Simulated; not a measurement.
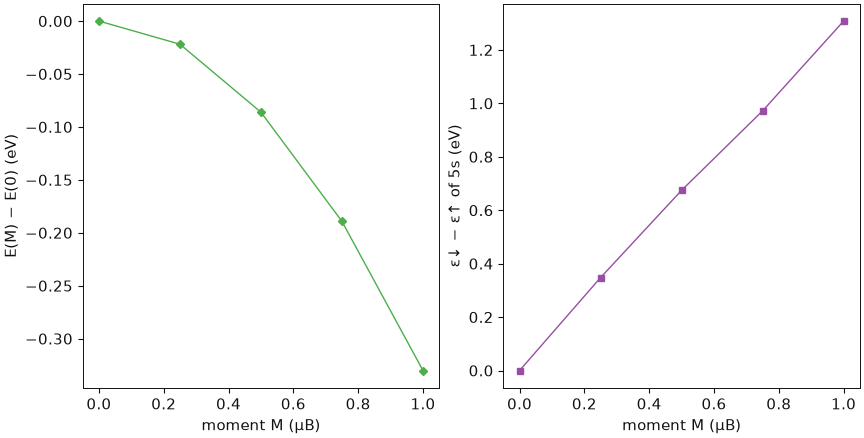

For Sn³⁺ in [Kr] 4d10 5s1, the spin moment of the 5s shell is fixed at a series of values. The calculation used the in-house radial solver at this level: non-relativistic Kohn-Sham, TPSS, spin-polarised, spherical densities, point nucleus. The plot shows the energy and the exchange splitting.

Describe both curves.

Answer. The energy falls with the moment, to −0.330 eV at M = 1 μB, the largest moment run; with one electron or hole in the shell the exact energy would hardly depend on M, so most of the fall is the functional's fractional-spin error. A fit E = −I M²/4 gives an exchange integral I of about 1.3 eV, and the exchange splitting grows nearly in proportion to M, to 1.31 eV (1.3 eV per μB).

Timing: 5 timed runs behind this took 0.15 to 0.16 s of wall time each (median 0.16 s), on one thread (processor not recorded).
